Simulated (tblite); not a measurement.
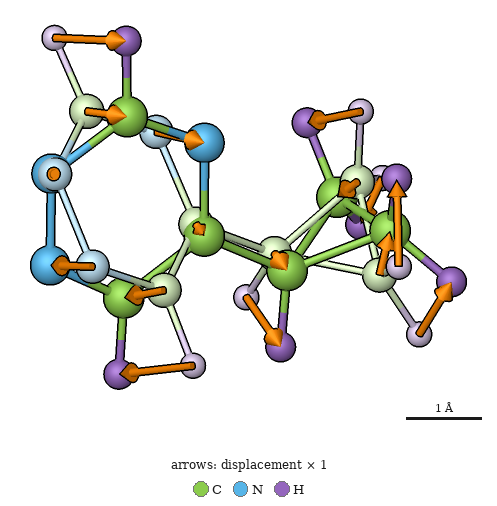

This is a relaxation of C6H7N3. The starting structure is drawn faded, the final one solid; orange arrows show the displacements, at their true length. The two geometries are superimposed by the best rigid fit.

Style: ball-and-stick. Shown at a tilt.

Computed with GFN2-xTB geometry optimisation, gas phase (tblite 0.8.0). 

### Describe the change and its energy.

After 100 geometry steps the energy has fallen by 8.02 kcal/mol. The atom that moves furthest after the best rigid fit is an H atom (1.36 Å). By element the largest moves are H 1.36 Å, N 0.90 Å, C 0.76 Å. Among the contacts that change: C–C 1.512 → 1.462 Å, C–N 1.357 → 1.314 Å, N–N 1.341 → 1.307 Å, C–N 1.353 → 1.330 Å. Bond angles that change, for instance: C–C–H 119.2° → 116.3°, C–C–H 119.3° → 116.5°, C–C–H 115.5° → 117.9°. Among other motions, torsion angles change about C–C by about 80°.

The GFN2-xTB geometry optimisation behind this (16 atoms in its input) took 0.6 s of wall time on one thread of Arm Neoverse V1, with a peak memory of 0.18 GiB. The host was shared, so the time is rough.
